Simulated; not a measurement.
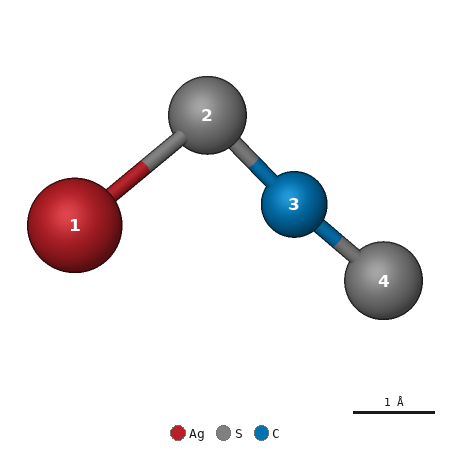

Atoms carry their numbers in the input. State: charge +1, singlet. The computed structure is the end point of a PBE-D4/def2-SVP optimisation. No frequency run is at hand to confirm it as a minimum.

What are the angles Ag1–S2–C3, S2–C3–S4?

| angle | degrees |
| --- | --- |
| Ag1–S2–C3 | 101.2 |
| S2–C3–S4 | 174.4 |

Cost: a run of the calculation behind this (4 atoms in its input) took 4 s (wall time) on 4 threads of Arm Neoverse V1. The host was shared, so the time is rough. The program was a development build.
